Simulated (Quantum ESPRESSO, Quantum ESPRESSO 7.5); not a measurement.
**K2S (antifluorite type): gap and tunnelling decay against the lattice constant**

How does squeezing or stretching K2S (antifluorite type) change its quality as a tunnel barrier?

Calculated with Quantum ESPRESSO 7.5; plane-wave DFT, PBE, GBRV ultrasoft pseudopotentials.

The structure was built from a prototype and need not be the compound's stable phase.

### 1. The structure

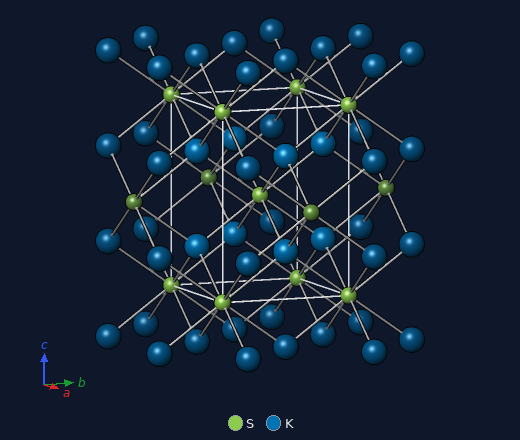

The cell as given, from the side, with the c axis up (sulfur green, potassium blue). Some periodic images of atoms are drawn too.

### 2. Self-consistent run, a = 7.003 Å

pwcond needs a cell whose third axis lies along the current and stands perpendicular to the other two.

a0.scf.in reads:

```
&control
  prefix = 'a0.scf'
  outdir = './out'
  pseudo_dir = './pseudo'
  calculation = 'scf'
  tprnfor = .true.
/
&system
  ibrav = 0
  nat = 6
  ntyp = 2
  ecutwfc = 40
  ecutrho = 200
  occupations = 'fixed'
  nbnd = 28
/
&electrons
  conv_thr = 1e-09
  mixing_beta = 0.6
  electron_maxstep = 120
/
ATOMIC_SPECIES
  S   32.0600  s_pbe_v1.4.uspp.F.UPF
  K   39.0983  k_pbe_v1.4.uspp.F.UPF
CELL_PARAMETERS angstrom
  4.95186878864939 0.00000000000000 0.00000000000000
  0.00000000000000 4.95186878864939 0.00000000000000
  0.00000000000000 0.00000000000000 7.00300000000000
ATOMIC_POSITIONS crystal
  S   0.000000000000 0.000000000000 0.000000000000
  K   0.500000000000 0.000000000000 0.250000000000
  K   0.000000000000 0.500000000000 0.250000000000
  S   0.500000000000 0.500000000000 0.500000000000
  K   0.500000000000 0.000000000000 0.750000000000
  K   0.000000000000 0.500000000000 0.750000000000
K_POINTS automatic
  6 6 4 0 0 0
```

Run with:

```bash
OMP_NUM_THREADS=1 mpirun -n 4 pw.x -nk 4 -in a0.scf.in > a0.scf.out
```

The log of the run:

```text
Program PWSCF v.7.5 starts
[citation notice left out]

     Parallel version (MPI & OpenMP), running on       4 processor cores
     Number of MPI processes:                 4
     Threads/MPI process:                     1

     MPI processes distributed on     1 nodes
[...]
Current dimensions of program PWSCF are:
     Max number of different atomic species (ntypx) = 10
     Max number of k-points (npk) =  40000
     Max angular momentum in pseudopotentials (lmaxx) =  4
     Found identity + ( -0.5000 -0.5000 -0.5000) symmetry
     This is a supercell, fractional translations are disabled
     Message from routine setup:
     using ibrav=0 with symmetry is DISCOURAGED, use correct ibrav instead

     K-points division:     npool     =       4
     Subspace diagonalization in iterative solution of the eigenvalue problem:
     a serial algorithm will be used

     G-vector sticks info
     --------------------
     sticks:   dense  smooth     PW     G-vecs:    dense   smooth      PW
     Sum        1389    1109    333                55287    39569    6281

     Using Slab Decomposition

     bravais-lattice index     =            0
     lattice parameter (alat)  =       9.3577  a.u.
     unit-cell volume          =    1158.8280 (a.u.)^3
     number of atoms/cell      =            6
     number of atomic types    =            2
     number of electrons       =        48.00
     number of Kohn-Sham states=           28
     kinetic-energy cutoff     =      40.0000  Ry
     charge density cutoff     =     200.0000  Ry
     scf convergence threshold =      1.0E-09
     mixing beta               =       0.6000
     number of iterations used =            8  plain     mixing
     Exchange-correlation=  SLA  PW   PBX  PBC
                           (   1   4   3   4   0   0   0)

     celldm(1)=   9.357676  celldm(2)=   0.000000  celldm(3)=   0.000000
     celldm(4)=   0.000000  celldm(5)=   0.000000  celldm(6)=   0.000000

     crystal axes: (cart. coord. in units of alat)
               a(1) = (   1.000000   0.000000   0.000000 )
               a(2) = (   0.000000   1.000000   0.000000 )
               a(3) = (   0.000000   0.000000   1.414214 )

     reciprocal axes: (cart. coord. in units 2 pi/alat)
               b(1) = (  1.000000  0.000000  0.000000 )
               b(2) = (  0.000000  1.000000  0.000000 )
               b(3) = (  0.000000  0.000000  0.707107 )

     PseudoPot. # 1 for S  read from file:
     ./pseudo/s_pbe_v1.4.uspp.F.UPF
     Pseudo is Ultrasoft + core correction, Zval =  6.0
     Generated by new atomic code, or converted to UPF format
     Using radial grid of  907 points,  6 beta functions with:
                l(1) =   0
                l(2) =   0
                l(3) =   1
                l(4) =   1
                l(5) =   2
                l(6) =   2
     Q(r) pseudized with  8 coefficients,  rinner =    1.300   1.300   1.300
                                                       1.300   1.300

     PseudoPot. # 2 for K  read from file:
     ./pseudo/k_pbe_v1.4.uspp.F.UPF
     Pseudo is Ultrasoft + core correction, Zval =  9.0
     Generated by new atomic code, or converted to UPF format
     Using radial grid of  841 points,  6 beta functions with:
                l(1) =   0
                l(2) =   0
                l(3) =   1
                l(4) =   1
                l(5) =   2
                l(6) =   2
     Q(r) pseudized with  6 coefficients,  rinner =    1.500   1.500   1.500
                                                       1.500   1.500

     atomic species   valence    mass     pseudopotential
     S                 6.00    32.06000     S ( 1.00)
     K                 9.00    39.09830     K ( 1.00)

     16 Sym. Ops., with inversion, found

   Cartesian axes

     site n.     atom                  positions (alat units)
         1        S      tau(   1) = (   0.0000000   0.0000000   0.0000000  )
         2        K      tau(   2) = (   0.5000000   0.0000000   0.3535534  )
         3        K      tau(   3) = (   0.0000000   0.5000000   0.3535534  )
         4        S      tau(   4) = (   0.5000000   0.5000000   0.7071068  )
         5        K      tau(   5) = (   0.5000000   0.0000000   1.0606602  )
         6        K      tau(   6) = (   0.0000000   0.5000000   1.0606602  )

     number of k points=    30
                       cart. coord. in units 2pi/alat
        k(    1) = (   0.0000000   0.0000000   0.0000000), wk =   0.0138889
        k(    2) = (   0.0000000   0.0000000   0.1767767), wk =   0.0277778
        k(    3) = (   0.0000000   0.0000000  -0.3535534), wk =   0.0138889
        k(    4) = (   0.0000000   0.1666667   0.0000000), wk =   0.0555556
        k(    5) = (   0.0000000   0.1666667   0.1767767), wk =   0.1111111
        k(    6) = (   0.0000000   0.1666667  -0.3535534), wk =   0.0555556
        k(    7) = (   0.0000000   0.3333333   0.0000000), wk =   0.0555556
        k(    8) = (   0.0000000   0.3333333   0.1767767), wk =   0.1111111
        k(    9) = (   0.0000000   0.3333333  -0.3535534), wk =   0.0555556
        k(   10) = (   0.0000000  -0.5000000   0.0000000), wk =   0.0277778
[...]
k(   30) = (  -0.5000000  -0.5000000  -0.3535534), wk =   0.0138889

     Dense  grid:    55287 G-vectors     FFT dimensions: (  45,  45,  60)

     Smooth grid:    39569 G-vectors     FFT dimensions: (  40,  40,  54)

     Estimated max dynamical RAM per process >     104.14 MB

     Estimated total dynamical RAM >     376.06 MB

     Initial potential from superposition of free atoms

     starting charge      45.9863, renormalised to      48.0000
     Starting wfcs are   40 randomized atomic wfcs

     total cpu time spent up to now is        2.1 secs

     per-process dynamical memory:    58.9 Mb

     Self-consistent Calculation

     iteration #  1     ecut=    40.00 Ry     beta= 0.60
     Davidson diagonalization with overlap
     ethr =  1.00E-02,  avg # of iterations =  5.3

     total cpu time spent up to now is        3.7 secs

     total energy              =    -276.04279676 Ry
     estimated scf accuracy    <       1.13603150 Ry

     iteration #  2     ecut=    40.00 Ry     beta= 0.60
[...]
total energy              =    -276.48560451 Ry
     estimated scf accuracy    <       0.45886334 Ry

     iteration #  3     ecut=    40.00 Ry     beta= 0.60
[...]
total energy              =    -276.55875101 Ry
     estimated scf accuracy    <       0.02266872 Ry

     iteration #  4     ecut=    40.00 Ry     beta= 0.60
[...]
total energy              =    -276.58129696 Ry
     estimated scf accuracy    <       0.01131149 Ry

     iteration #  5     ecut=    40.00 Ry     beta= 0.60
[...]
total energy              =    -276.58555051 Ry
     estimated scf accuracy    <       0.00250600 Ry

     iteration #  6     ecut=    40.00 Ry     beta= 0.60
[...]
total energy              =    -276.58556154 Ry
     estimated scf accuracy    <       0.00074891 Ry

     iteration #  7     ecut=    40.00 Ry     beta= 0.60
[...]
total energy              =    -276.58582164 Ry
     estimated scf accuracy    <       0.00000905 Ry

     iteration #  8     ecut=    40.00 Ry     beta= 0.60
[...]
total energy              =    -276.58588014 Ry
     estimated scf accuracy    <       0.00000243 Ry

     iteration #  9     ecut=    40.00 Ry     beta= 0.60
[...]
total energy              =    -276.58588020 Ry
     estimated scf accuracy    <       0.00000464 Ry

     iteration # 10     ecut=    40.00 Ry     beta= 0.60
[...]
total energy              =    -276.58588143 Ry
     estimated scf accuracy    <       0.00000047 Ry

     iteration # 11     ecut=    40.00 Ry     beta= 0.60
[...]
total energy              =    -276.58588146 Ry
     estimated scf accuracy    <       0.00000018 Ry

     iteration # 12     ecut=    40.00 Ry     beta= 0.60
[...]
c_bands:  2 eigenvalues not converged
[...]
total energy              =    -276.58588150 Ry
     estimated scf accuracy    <       0.00000004 Ry

     iteration # 13     ecut=    40.00 Ry     beta= 0.60
[...]
total energy              =    -276.58588150 Ry
     estimated scf accuracy    <       0.00000003 Ry

     iteration # 14     ecut=    40.00 Ry     beta= 0.60
[...]
End of self-consistent calculation

          k = 0.0000 0.0000 0.0000 (  4911 PWs)   bands (ev):

   -25.1147 -25.0583 -25.0062 -24.9571  -9.1612  -8.8716  -8.8716  -8.7585
    -8.7585  -8.7585  -8.3884  -8.3884  -8.3884  -8.3249  -8.3249  -8.2722
    -5.9254  -5.4738   2.9226   3.4683   3.4683   3.4683   3.8633   3.8633
     6.6784   7.3810   9.3024   9.4407

          k = 0.0000 0.0000 0.1768 (  4959 PWs)   bands (ev):

   -25.1065 -25.0666 -24.9991 -24.9644  -9.0621  -8.8558  -8.8558  -8.7762
    -8.7762  -8.6917  -8.5219  -8.3792  -8.3792  -8.3474  -8.3342  -8.3342
    -5.8402  -5.5254   2.9445   3.3081   3.5286   3.5286   3.8084   3.8084
     7.1566   7.6496   9.2439   9.4411

          k = 0.0000 0.0000-0.3536 (  4954 PWs)   bands (ev):

   -25.0867 -25.0867 -24.9818 -24.9818  -8.8165  -8.8165  -8.8165  -8.8165
    -8.8088  -8.8088  -8.5218  -8.5218  -8.3566  -8.3566  -8.3566  -8.3566
    -5.6670  -5.6669   3.0644   3.0645   3.6712   3.6712   3.6712   3.6712
     7.9763   7.9764   9.1190   9.1195

          k = 0.0000 0.1667 0.0000 (  4959 PWs)   bands (ev):

   -25.1073 -25.0514 -25.0133 -24.9638  -9.1413  -8.8554  -8.8405  -8.7761
    -8.7411  -8.7316  -8.4667  -8.4220  -8.3801  -8.3646  -8.3551  -8.2797
    -5.8486  -5.4713   3.0425   3.3490   3.5007   3.5186   3.7501   3.8442
     7.1038   7.4813   9.3347   9.5576

          k = 0.0000 0.1667 0.1768 (  4960 PWs)   bands (ev):

   -25.0992 -25.0596 -25.0061 -24.9711  -9.0491  -8.8347  -8.8252  -8.7649
    -8.7483  -8.7047  -8.5255  -8.4294  -8.4125  -8.3778  -8.3649  -8.3548
    -5.7779  -5.5144   3.0494   3.2702   3.5417   3.5540   3.7204   3.7973
     7.4918   7.7478   9.9069  10.2479

          k = 0.0000 0.1667-0.3536 (  4974 PWs)   bands (ev):

   -25.0795 -25.0795 -24.9886 -24.9886  -8.8450  -8.8450  -8.7871  -8.7871
    -8.7534  -8.7534  -8.5334  -8.5334  -8.4067  -8.4067  -8.3889  -8.3889
    -5.6330  -5.6329   3.1194   3.1195   3.6350   3.6350   3.6788   3.6788
     8.1165   8.1165   9.2846   9.2846

[...]
highest occupied, lowest unoccupied level (ev):     3.8635    6.6784

!    total energy              =    -276.58588150 Ry
     estimated scf accuracy    <          7.3E-10 Ry

     The total energy is the sum of the following terms:
     one-electron contribution =     -95.65401803 Ry
     hartree contribution      =      62.75375398 Ry
     xc contribution           =     -53.63254969 Ry
     ewald contribution        =    -190.05306776 Ry

     convergence has been achieved in  14 iterations

     Forces acting on atoms (cartesian axes, Ry/au):

     atom    1 type  1   force =     0.00000000    0.00000000    0.00000000
     atom    2 type  2   force =     0.00000000    0.00000000   -0.00000649
     atom    3 type  2   force =     0.00000000    0.00000000   -0.00000649
     atom    4 type  1   force =     0.00000000    0.00000000    0.00000000
     atom    5 type  2   force =     0.00000000    0.00000000    0.00000649
     atom    6 type  2   force =     0.00000000    0.00000000    0.00000649

     Total force =     0.000013     Total SCF correction =     0.000016
     SCF correction compared to forces is large: reduce conv_thr to get better values

[...]
=------------------------------------------------------------------------------=
   JOB DONE.
=------------------------------------------------------------------------------=
```

The job ended after 31 s (4 MPI ranks of Intel Xeon Platinum 8488C (Sapphire Rapids), shared host; peak memory 0.56 GiB).

Read from the output:

- free energy: -3763.1426 eV
- valence top, on the run's zero: 3.863 eV
- conduction bottom, on the run's zero: 6.678 eV
- gap by band count: 2.815 eV

[end of part 1 of 4]

[Logs are printed without paths, hosts, clocks, repeated set-up lines and the standing remarks that a program may print on its own settings, such as how far it seeks lower states.]

[Hosts, paths, dates, database ids (printed as entryN), source tags and the programs' standing remarks are cut or masked in the printed files.]

[Maps of the electrostatic potential energy from the unnamed code leave out the sawtooth potential of an applied field or a dipole correction, so their vacuum need not be flat; planar profiles and work functions include it.]
